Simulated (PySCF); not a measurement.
**C₃H₇FOSi: core binding energies at several levels of theory**

Aim: compute the core binding energies of C₃H₇FOSi (`CO[C@@H]1[SiH2][C@H]1F`) at several levels, and see how far they spread and what each costs.

Computed with PySCF 2.14.0, with density-fitted response routines of our own, on a single molecule in the gas phase. Atoms count from 0, in the outputs and in this text.

**1. The molecule as given**

13 atoms, charge 0, multiplicity 1; geometry from: GFN2-xTB. The atoms were then displaced at random by about 0.01 Å, so the start is not that level's minimum.

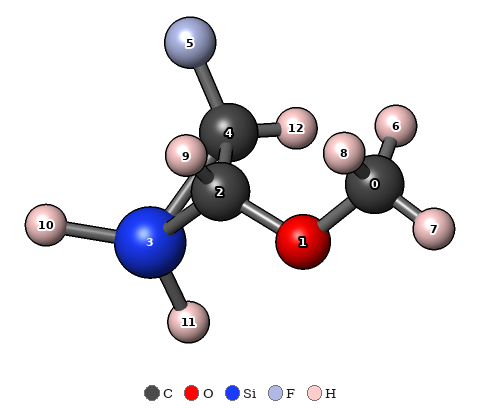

As it starts; carbon dark grey, oxygen red, silicon blue, fluorine light blue, hydrogen pink, atoms numbered.

**2. Optimising the geometry at PBE0-D3(BJ)/def2-SVP**

Job settings and geometry (Å):

```
{"job": {"xc": "PBE0", "basis": "def2-SVP", "d3": "d3bj", "grid": 1, "shake": 0.01, "kind": "geom"}, "charge": 0, "multiplicity": 1}
C      2.026590     0.016120    -0.396640
O      1.050700    -0.019340     0.639790
C     -0.213380     0.494140     0.272150
Si    -1.686120    -0.150730     1.194940
C     -1.091770    -0.418880    -0.585450
F     -1.701770     0.206850    -1.646240
H      1.678540    -0.516470    -1.281820
H      2.934100    -0.402190    -0.018880
H      2.200420     1.085230    -0.675510
H     -0.156100     1.527640    -0.059030
H     -2.829050     0.772680     1.365150
H     -1.526170    -1.273710     2.099790
H     -0.680170    -1.338230    -0.918570
```

Started as:

```
> OMP_NUM_THREADS=1 python probes_run.py task.json out
```

This one command runs all jobs of the session in turn.

The program printed:

```text
step   0  E = -582.25553047  max force = 0.033966
step   1  E = -582.26129975  max force = 0.009400
step   2  E = -582.26180615  max force = 0.002708
step   3  E = -582.26196057  max force = 0.003868
step   4  E = -582.26209841  max force = 0.003880
step   5  E = -582.26220420  max force = 0.001740
step   6  E = -582.26223908  max force = 0.000673
step   7  E = -582.26225819  max force = 0.000758
step   8  E = -582.26226373  max force = 0.000825
step   9  E = -582.26226342  max force = 0.000461
step  10  E = -582.26226263  max force = 0.000391
optimisation converged
```

Run time: 57 s. Hardware: 1 thread of Arm Neoverse V1, shared host; peak memory 0.54 GiB.

The steps of the relaxation:

| step | energy from step 0 (eV) | largest force component (eV/Å) |
| --- | --- | --- |
| 0 | 0.0000 | 1.7466 |
| 1 | -0.1570 | 0.4834 |
| 2 | -0.1708 | 0.1393 |
| 3 | -0.1750 | 0.1989 |
| 4 | -0.1787 | 0.1995 |
| 5 | -0.1816 | 0.0895 |
| 6 | -0.1826 | 0.0346 |
| 7 | -0.1831 | 0.0390 |
| 8 | -0.1832 | 0.0424 |
| 9 | -0.1832 | 0.0237 |
| 10 | -0.1832 | 0.0201 |

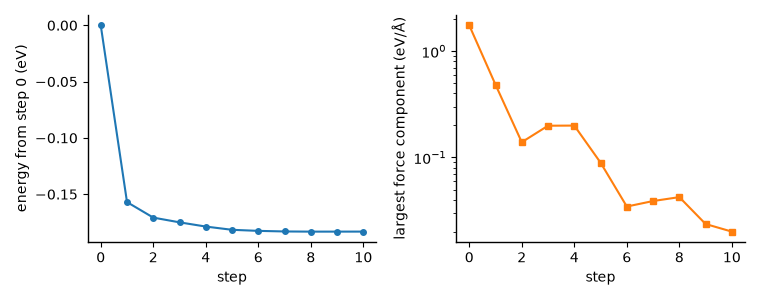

Energy and largest force along the relaxation.

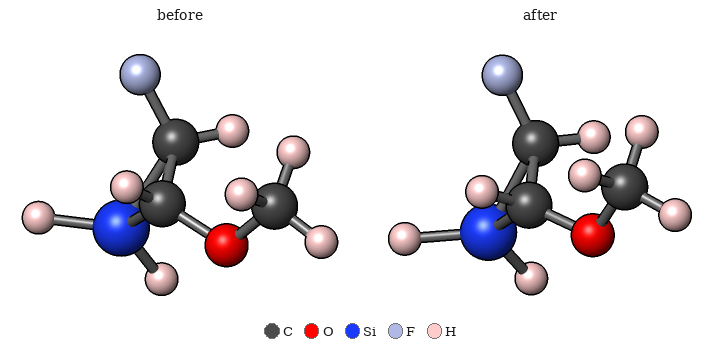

The geometry before (left) and after (right).

Distances of close pairs at the start and the end, largest changes first:

| bond | before (Å) | after (Å) | change (Å) |
| --- | --- | --- | --- |
| C4–H12 | 1.061 | 1.101 | +0.040 |
| O1–C2 | 1.413 | 1.380 | -0.033 |
| Si3–H11 | 1.451 | 1.484 | +0.033 |
| C0–H7 | 1.068 | 1.098 | +0.030 |
| C2–Si3 | 1.854 | 1.879 | +0.025 |
| C0–O1 | 1.424 | 1.402 | -0.022 |
| C2–H9 | 1.087 | 1.109 | +0.022 |
| C0–H6 | 1.090 | 1.106 | +0.016 |

The next job starts from the end point, and lists it.

| at the end point | value |
| --- | --- |
| point group (found at 0.08 Å tolerance) | C1 |
| rotational constants (GHz, main isotopes) | 3.903, 2.181, 1.506 |
| dipole moment (D) | 0.54 |

**3. Core-electron binding energies: SCAN, X2C**

Job settings and geometry (Å):

```
{"job": {"kind": "xps"}, "charge": 0, "multiplicity": 1}
C      1.948118     0.242320    -0.647068
O      1.180719    -0.026931     0.495009
C     -0.138669     0.354355     0.357216
Si    -1.601920    -0.311770     1.329060
C     -1.097033    -0.472709    -0.477336
F     -1.697839     0.107563    -1.552332
H      1.561298    -0.283853    -1.540122
H      2.972288    -0.102238    -0.450180
H      1.973630     1.325437    -0.874091
H     -0.294535     1.433077     0.155108
H     -2.594918     0.699914     1.765893
H     -1.505829    -1.533843     2.164710
H     -0.697519    -1.470747    -0.716970
```

Method: delta-SCF UKS SCAN, pcX-2 on the ionised atom, pcseg-1 elsewhere, spin-free X2C.

The program printed:

```text
ground state, core basis on atom 0 (C), 154 functions
  cycle   1  E = -583.49507277  |g| = 6.12e-01
  cycle   2  E = -583.33288505  |g| = 1.07e+00
  cycle   3  E = -583.56879264  |g| = 9.53e-02
  cycle   4  E = -583.57037167  |g| = 4.52e-02
  cycle   5  E = -583.57072180  |g| = 1.61e-02
  cycle   6  E = -583.57076579  |g| = 4.05e-03
  cycle   7  E = -583.57076928  |g| = 1.10e-03
  cycle   8  E = -583.57077194  |g| = 2.96e-04
  E(ground) = -583.60790394 Eh
hole in C 1s of atom 0
  cycle   1  E = -572.28018233  |g| = 1.50e+00
  cycle   2  E = -570.17904672  |g| = 2.39e+00
  cycle   3  E = -572.58403789  |g| = 7.46e-01
  cycle   4  E = -572.76670619  |g| = 4.22e-01
  cycle   5  E = -572.82969264  |g| = 1.22e-01
  cycle   6  E = -572.83486864  |g| = 3.33e-02
  cycle   7  E = -572.83533977  |g| = 1.37e-02
  cycle   8  E = -572.83543930  |g| = 5.91e-03
  cycle   9  E = -572.83546375  |g| = 2.30e-03
  cycle  10  E = -572.83546638  |g| = 1.89e-03
  cycle  11  E = -572.83546926  |g| = 4.82e-04
  E(ion) = -572.87175534 Eh   <S^2> = 0.7748   hole on atom = 1.000   binding energy = 292.145 eV
ground state, core basis on atom 1 (O), 154 functions
  cycle   1  E = -583.59879394  |g| = 9.43e-02
  cycle   2  E = -583.59852041  |g| = 4.58e-02
  cycle   3  E = -583.59836777  |g| = 5.47e-02
  cycle   4  E = -583.59894368  |g| = 4.68e-03
  cycle   5  E = -583.59894805  |g| = 6.55e-04
  cycle   6  E = -583.59894829  |g| = 2.02e-04
  E(ground) = -583.63517588 Eh
hole in O 1s of atom 1
  cycle   1  E = -562.98138947  |g| = 2.23e+00
  cycle   2  E = -561.84245151  |g| = 2.54e+00
  cycle   3  E = -563.59120626  |g| = 6.92e-01
  cycle   4  E = -563.72981232  |g| = 4.22e-01
  cycle   5  E = -563.80448587  |g| = 1.05e-01
  cycle   6  E = -563.80740880  |g| = 4.79e-02
  cycle   7  E = -563.80829408  |g| = 9.10e-03
  cycle   8  E = -563.80832880  |g| = 2.41e-03
  cycle   9  E = -563.80833181  |g| = 7.39e-04
  cycle  10  E = -563.80833175  |g| = 4.48e-04
  E(ion) = -563.84477724 Eh   <S^2> = 0.7630   hole on atom = 1.000   binding energy = 538.524 eV
ground state, core basis on atom 2 (C), 154 functions
  cycle   1  E = -583.57419144  |g| = 7.45e-02
  cycle   2  E = -583.57313932  |g| = 9.03e-02
  cycle   3  E = -583.57449682  |g| = 2.63e-02
  cycle   4  E = -583.57462746  |g| = 2.49e-03
  cycle   5  E = -583.57462939  |g| = 8.94e-04
  cycle   6  E = -583.57462828  |g| = 1.59e-04
  E(ground) = -583.61191087 Eh
hole in C 1s of atom 2
  cycle   1  E = -572.27501742  |g| = 1.52e+00
  cycle   2  E = -570.95647277  |g| = 2.26e+00
  cycle   3  E = -572.79143912  |g| = 4.15e-01
  cycle   4  E = -572.82992011  |g| = 2.93e-01
  cycle   5  E = -572.85597418  |g| = 7.90e-02
  cycle   6  E = -572.85813834  |g| = 1.55e-02
  cycle   7  E = -572.85824154  |g| = 7.87e-03
  cycle   8  E = -572.85828098  |g| = 2.62e-03
  cycle   9  E = -572.85828717  |g| = 1.85e-03
  cycle  10  E = -572.85828985  |g| = 8.35e-04
  cycle  11  E = -572.85829039  |g| = 3.06e-04
  E(ion) = -572.89443438 Eh   <S^2> = 0.7762   hole on atom = 1.000   binding energy = 291.637 eV
ground state, core basis on atom 3 (Si), 165 functions
  cycle   1  E = -583.66428293  |g| = 2.86e-01
  cycle   2  E = -583.66435263  |g| = 3.23e-02
  cycle   3  E = -583.66433524  |g| = 2.56e-02
  cycle   4  E = -583.66442011  |g| = 8.32e-03
  cycle   5  E = -583.66443439  |g| = 1.18e-03
  cycle   6  E = -583.66443608  |g| = 2.84e-04
  E(ground) = -583.66103473 Eh
hole in Si 1s of atom 3
  cycle   1  E = -514.72902902  |g| = 4.35e+00
  cycle   2  E = -513.84265614  |g| = 2.50e+00
  cycle   3  E = -514.34920536  |g| = 1.60e+00
  cycle   4  E = -515.75087075  |g| = 3.34e-01
  cycle   5  E = -515.76626284  |g| = 2.45e-01
  cycle   6  E = -515.79226624  |g| = 7.68e-02
  cycle   7  E = -515.79497866  |g| = 2.48e-02
  cycle   8  E = -515.79526771  |g| = 7.79e-03
  cycle   9  E = -515.79529996  |g| = 2.16e-03
  cycle  10  E = -515.79530175  |g| = 8.55e-04
  cycle  11  E = -515.79530212  |g| = 5.36e-04
  cycle  12  E = -515.79530242  |g| = 2.55e-04
  E(ion) = -515.79968388 Eh   <S^2> = 0.7534   hole on atom = 1.000   binding energy = 1846.601 eV
hole in Si 2p of atom 3
  cycle   1  E = -579.38700800  |g| = 1.24e+00
  cycle   2  E = -578.70216542  |g| = 1.47e+00
  cycle   3  E = -579.51218885  |g| = 6.38e-01
  cycle   4  E = -579.70756255  |g| = 1.40e-01
  cycle   5  E = -579.71243573  |g| = 7.71e-02
  cycle   6  E = -579.71523515  |g| = 2.84e-02
  cycle   7  E = -579.71555340  |g| = 7.87e-03
  cycle   8  E = -579.71557813  |g| = 3.24e-03
  cycle   9  E = -579.71558299  |g| = 6.76e-04
  cycle  10  E = -579.71558301  |g| = 2.85e-04
  E(ion) = -579.72318744 Eh   <S^2> = 0.7520   hole on atom = 1.002   binding energy = 107.154 eV
  2p3/2 = 106.926 eV   2p1/2 = 107.549 eV
ground state, core basis on atom 4 (C), 154 functions
  cycle   1  E = -583.57539510  |g| = 6.19e-02
  cycle   2  E = -583.57529711  |g| = 3.39e-02
  cycle   3  E = -583.57538364  |g| = 3.11e-02
  cycle   4  E = -583.57559248  |g| = 4.48e-03
  cycle   5  E = -583.57559873  |g| = 8.75e-04
  cycle   6  E = -583.57559813  |g| = 2.84e-04
  E(ground) = -583.61267817 Eh
hole in C 1s of atom 4
  cycle   1  E = -572.25590725  |g| = 1.51e+00
  cycle   2  E = -568.59614304  |g| = 2.89e+00
  cycle   3  E = -572.39902564  |g| = 1.03e+00
  cycle   4  E = -572.76082276  |g| = 4.52e-01
  cycle   5  E = -572.82736227  |g| = 1.57e-01
  cycle   6  E = -572.83394250  |g| = 7.47e-02
  cycle   7  E = -572.83602842  |g| = 1.50e-02
  cycle   8  E = -572.83610468  |g| = 6.87e-03
  cycle   9  E = -572.83612965  |g| = 1.73e-03
  cycle  10  E = -572.83613213  |g| = 7.38e-04
  cycle  11  E = -572.83613178  |g| = 4.36e-04
  E(ion) = -572.87312515 Eh   <S^2> = 0.7729   hole on atom = 1.000   binding energy = 292.238 eV
ground state, core basis on atom 5 (F), 154 functions
  cycle   1  E = -583.61536204  |g| = 1.17e-01
  cycle   2  E = -583.61497269  |g| = 6.23e-02
  cycle   3  E = -583.61490599  |g| = 6.67e-02
  cycle   4  E = -583.61554883  |g| = 3.13e-03
  cycle   5  E = -583.61555161  |g| = 7.05e-04
  cycle   6  E = -583.61555242  |g| = 1.43e-04
  E(ground) = -583.65495690 Eh
hole in F 1s of atom 5
  cycle   1  E = -557.26909194  |g| = 2.58e+00
  cycle   2  E = -556.44636870  |g| = 2.48e+00
  cycle   3  E = -557.73220810  |g| = 9.38e-01
  cycle   4  E = -558.06950208  |g| = 4.91e-01
  cycle   5  E = -558.16566511  |g| = 1.23e-01
  cycle   6  E = -558.16934117  |g| = 6.70e-02
  cycle   7  E = -558.17135297  |g| = 6.70e-03
  cycle   8  E = -558.17136969  |g| = 3.15e-03
  cycle   9  E = -558.17137604  |g| = 8.20e-04
  cycle  10  E = -558.17137707  |g| = 3.82e-04
  E(ion) = -558.21679756 Eh   <S^2> = 0.7581   hole on atom = 1.000   binding energy = 692.208 eV
```

It took 44 s on 1 thread of Arm Neoverse V1, shared host; peak memory 0.73 GiB.

Binding energies by hole, beside the orbital energy of the ground state; the difference holds orbital relaxation and, for a density functional, its self-interaction error:

| hole | stands for | environment | ΔSCF (eV; 2p as the shell's mean) | −ε (eV) | ⟨S²⟩ |
| --- | --- | --- | --- | --- | --- |
| C1s on C0 | C0 | methyl carbon bonded to O | 292.15 | 274.9 | 0.775 |
| O1s on O1 | O1 | ether oxygen | 538.52 | 517.0 | 0.763 |
| C1s on C2 | C2 | three-membered-ring carbon | 291.64 | 275.1 | 0.776 |
| Si1s on Si3 | Si3 | silicon bonded to 2 C, 2 H, in a 3-membered ring | 1846.60 | 1793.6 | 0.753 |
| Si2p on Si3 | Si3 | silicon bonded to 2 C, 2 H, in a 3-membered ring | 107.13 | 96.5 | 0.752 |
| C1s on C4 | C4 | three-membered-ring carbon bearing a halogen | 292.24 | 275.7 | 0.773 |
| F1s on F5 | F5 | fluorine on an sp3 carbon | 692.21 | 666.5 | 0.758 |

With the spin-orbit splitting: Si3 2p3/2 106.93, 2p1/2 107.55 eV. The table gives each 2p level as the mean over the whole 2p shell (two parts 2p3/2, one part 2p1/2), which differs a little from the single hole in the log.

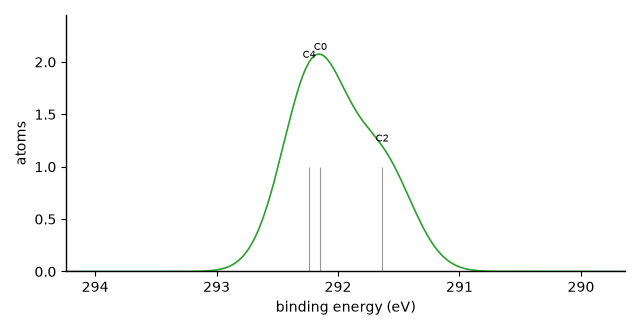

The C1s photoelectron lines, weighted by the number of atoms. Lines are broadened to a width of 0.60 eV (Gaussian).

**4. X-ray photoelectron lines: B3LYP, X2C**

Settings changed since step 3:

```diff
@@ -1,2 +1,2 @@
-{"job": {"kind": "xps"}, "charge": 0, "multiplicity": 1}
+{"job": {"kind": "xps", "xc": "B3LYP"}, "charge": 0, "multiplicity": 1}
 C      1.948118     0.242320    -0.647068
```

With the program's defaults for keys left out, this is: delta-SCF UKS B3LYP, pcX-2 on the ionised atom, pcseg-1 elsewhere, spin-free X2C.

The program printed:

```text
ground state, core basis on atom 0 (C), 154 functions
  cycle   1  E = -583.63428626  |g| = 6.19e-01
  cycle   2  E = -583.52652622  |g| = 9.86e-01
  cycle   3  E = -583.70741463  |g| = 7.13e-02
  cycle   4  E = -583.70808968  |g| = 3.91e-02
  cycle   5  E = -583.70837364  |g| = 1.03e-02
  cycle   6  E = -583.70839417  |g| = 1.97e-03
  cycle   7  E = -583.70839357  |g| = 4.60e-04
  E(ground) = -583.70821502 Eh
hole in C 1s of atom 0
  cycle   1  E = -572.42108621  |g| = 1.51e+00
  cycle   2  E = -570.92833199  |g| = 2.23e+00
  cycle   3  E = -572.83919549  |g| = 5.37e-01
  cycle   4  E = -572.92722921  |g| = 3.32e-01
  cycle   5  E = -572.96685898  |g| = 8.22e-02
  cycle   6  E = -572.96935887  |g| = 1.85e-02
  cycle   7  E = -572.96951455  |g| = 6.09e-03
  cycle   8  E = -572.96953650  |g| = 2.18e-03
  cycle   9  E = -572.96953970  |g| = 9.62e-04
  cycle  10  E = -572.96954123  |g| = 6.36e-04
  cycle  11  E = -572.96954007  |g| = 1.25e-04
  E(ion) = -572.96938992 Eh   <S^2> = 0.7621   hole on atom = 1.000   binding energy = 292.218 eV
ground state, core basis on atom 1 (O), 154 functions
  cycle   1  E = -583.73563369  |g| = 6.68e-02
  cycle   2  E = -583.73548636  |g| = 3.78e-02
  cycle   3  E = -583.73553089  |g| = 3.43e-02
  cycle   4  E = -583.73573409  |g| = 1.29e-03
  cycle   5  E = -583.73573523  |g| = 4.96e-04
  E(ground) = -583.73578055 Eh
hole in O 1s of atom 1
  cycle   1  E = -563.13247333  |g| = 2.24e+00
  cycle   2  E = -562.36054199  |g| = 2.40e+00
  cycle   3  E = -563.85084198  |g| = 4.99e-01
  cycle   4  E = -563.91521998  |g| = 2.87e-01
  cycle   5  E = -563.95219775  |g| = 5.64e-02
  cycle   6  E = -563.95317999  |g| = 1.92e-02
  cycle   7  E = -563.95331980  |g| = 4.23e-03
  cycle   8  E = -563.95332729  |g| = 1.06e-03
  cycle   9  E = -563.95332768  |g| = 2.76e-04
  E(ion) = -563.95333700 Eh   <S^2> = 0.7575   hole on atom = 1.000   binding energy = 538.308 eV
ground state, core basis on atom 2 (C), 154 functions
  cycle   1  E = -583.71077273  |g| = 5.84e-02
  cycle   2  E = -583.71021790  |g| = 6.88e-02
  cycle   3  E = -583.71107758  |g| = 1.46e-02
  cycle   4  E = -583.71111789  |g| = 3.62e-03
  cycle   5  E = -583.71112180  |g| = 3.61e-04
  E(ground) = -583.71103083 Eh
hole in C 1s of atom 2
  cycle   1  E = -572.41714624  |g| = 1.53e+00
  cycle   2  E = -571.42934722  |g| = 2.10e+00
  cycle   3  E = -572.95076327  |g| = 3.34e-01
  cycle   4  E = -572.98085126  |g| = 1.98e-01
  cycle   5  E = -572.99313074  |g| = 4.70e-02
  cycle   6  E = -572.99394015  |g| = 9.93e-03
  cycle   7  E = -572.99398819  |g| = 2.88e-03
  cycle   8  E = -572.99399314  |g| = 1.23e-03
  cycle   9  E = -572.99399473  |g| = 7.55e-04
  cycle  10  E = -572.99399543  |g| = 2.53e-04
  E(ion) = -572.99391608 Eh   <S^2> = 0.7628   hole on atom = 1.000   binding energy = 291.628 eV
ground state, core basis on atom 3 (Si), 165 functions
  cycle   1  E = -583.77445607  |g| = 1.64e-01
  cycle   2  E = -583.77445037  |g| = 4.18e-02
  cycle   3  E = -583.77438527  |g| = 3.70e-02
  cycle   4  E = -583.77468000  |g| = 9.26e-03
  cycle   5  E = -583.77470023  |g| = 1.14e-03
  cycle   6  E = -583.77470038  |g| = 2.65e-04
  E(ground) = -583.77487014 Eh
hole in Si 1s of atom 3
  cycle   1  E = -514.87850116  |g| = 4.39e+00
  cycle   2  E = -515.03898889  |g| = 2.11e+00
  cycle   3  E = -515.58420364  |g| = 8.33e-01
  cycle   4  E = -515.89755157  |g| = 3.68e-01
  cycle   5  E = -515.95873592  |g| = 8.91e-02
  cycle   6  E = -515.96232460  |g| = 1.74e-02
  cycle   7  E = -515.96242923  |g| = 9.04e-03
  cycle   8  E = -515.96246357  |g| = 1.70e-03
  cycle   9  E = -515.96246460  |g| = 6.85e-04
  cycle  10  E = -515.96246520  |g| = 2.24e-04
  E(ion) = -515.96260693 Eh   <S^2> = 0.7523   hole on atom = 1.000   binding energy = 1845.266 eV
hole in Si 2p of atom 3
  cycle   1  E = -579.50612842  |g| = 1.23e+00
  cycle   2  E = -579.40994304  |g| = 1.09e+00
  cycle   3  E = -579.78371323  |g| = 3.25e-01
  cycle   4  E = -579.83438282  |g| = 9.96e-02
  cycle   5  E = -579.83814741  |g| = 2.79e-02
  cycle   6  E = -579.83854987  |g| = 7.30e-03
  cycle   7  E = -579.83857228  |g| = 1.69e-03
  cycle   8  E = -579.83857332  |g| = 7.87e-04
  cycle   9  E = -579.83857354  |g| = 2.86e-04
  E(ion) = -579.83871148 Eh   <S^2> = 0.7524   hole on atom = 1.002   binding energy = 107.108 eV
  2p3/2 = 106.913 eV   2p1/2 = 107.532 eV
ground state, core basis on atom 4 (C), 154 functions
  cycle   1  E = -583.71175010  |g| = 4.81e-02
  cycle   2  E = -583.71164097  |g| = 3.74e-02
  cycle   3  E = -583.71184781  |g| = 1.97e-02
  cycle   4  E = -583.71191590  |g| = 3.13e-03
  cycle   5  E = -583.71191689  |g| = 6.95e-04
  cycle   6  E = -583.71191751  |g| = 1.07e-04
  E(ground) = -583.71186177 Eh
hole in C 1s of atom 4
  cycle   1  E = -572.39757719  |g| = 1.52e+00
  cycle   2  E = -570.20259147  |g| = 2.60e+00
  cycle   3  E = -572.79526099  |g| = 6.56e-01
  cycle   4  E = -572.91271889  |g| = 4.07e-01
  cycle   5  E = -572.96991612  |g| = 7.26e-02
  cycle   6  E = -572.97178309  |g| = 2.19e-02
  cycle   7  E = -572.97198729  |g| = 6.18e-03
  cycle   8  E = -572.97200661  |g| = 3.03e-03
  cycle   9  E = -572.97201058  |g| = 1.27e-03
  cycle  10  E = -572.97201231  |g| = 3.31e-04
  E(ion) = -572.97196168 Eh   <S^2> = 0.7628   hole on atom = 1.000   binding energy = 292.248 eV
ground state, core basis on atom 5 (F), 154 functions
  cycle   1  E = -583.75848290  |g| = 8.47e-02
  cycle   2  E = -583.75815266  |g| = 5.94e-02
  cycle   3  E = -583.75845425  |g| = 3.96e-02
  cycle   4  E = -583.75869777  |g| = 1.65e-03
  cycle   5  E = -583.75869764  |g| = 6.96e-04
  cycle   6  E = -583.75869745  |g| = 4.78e-05
  E(ground) = -583.75838149 Eh
hole in F 1s of atom 5
  cycle   1  E = -557.42265615  |g| = 2.60e+00
  cycle   2  E = -557.02392069  |g| = 2.33e+00
  cycle   3  E = -558.14920264  |g| = 6.28e-01
  cycle   4  E = -558.25127060  |g| = 4.23e-01
  cycle   5  E = -558.33043636  |g| = 6.98e-02
  cycle   6  E = -558.33160817  |g| = 3.99e-02
  cycle   7  E = -558.33224271  |g| = 4.37e-03
  cycle   8  E = -558.33225315  |g| = 9.97e-04
  cycle   9  E = -558.33225336  |g| = 4.14e-04
  E(ion) = -558.33198686 Eh   <S^2> = 0.7554   hole on atom = 1.000   binding energy = 691.887 eV
```

Wall time 52 s (1 thread of Arm Neoverse V1, shared host); peak memory 0.68 GiB.

The holes in one table. −ε is the ground-state orbital energy:

| hole | stands for | environment | ΔSCF (eV; 2p as the shell's mean) | −ε (eV) | ⟨S²⟩ |
| --- | --- | --- | --- | --- | --- |
| C1s on C0 | C0 | methyl carbon bonded to O | 292.22 | 278.3 | 0.762 |
| O1s on O1 | O1 | ether oxygen | 538.31 | 521.3 | 0.758 |
| C1s on C2 | C2 | three-membered-ring carbon | 291.63 | 278.4 | 0.763 |
| Si1s on Si3 | Si3 | silicon bonded to 2 C, 2 H, in a 3-membered ring | 1845.27 | 1803.1 | 0.752 |
| Si2p on Si3 | Si3 | silicon bonded to 2 C, 2 H, in a 3-membered ring | 107.12 | 99.1 | 0.752 |
| C1s on C4 | C4 | three-membered-ring carbon bearing a halogen | 292.25 | 279.0 | 0.763 |
| F1s on F5 | F5 | fluorine on an sp3 carbon | 691.89 | 671.9 | 0.755 |

With the spin-orbit splitting: Si3 2p3/2 106.91, 2p1/2 107.53 eV. The table gives each 2p level as the mean over the whole 2p shell (two parts 2p3/2, one part 2p1/2), which differs a little from the single hole in the log.

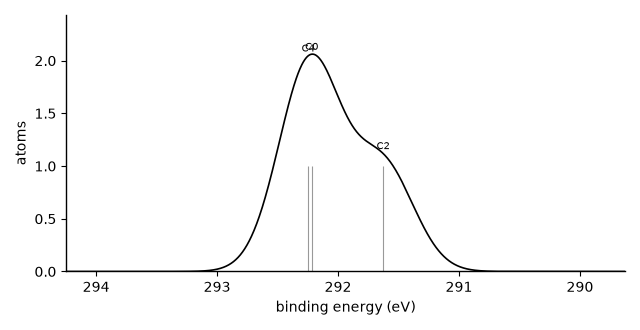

The C1s photoelectron lines, weighted by the number of atoms. Lines are broadened to a width of 0.60 eV (Gaussian).

(Continued in part 2 of 4.)
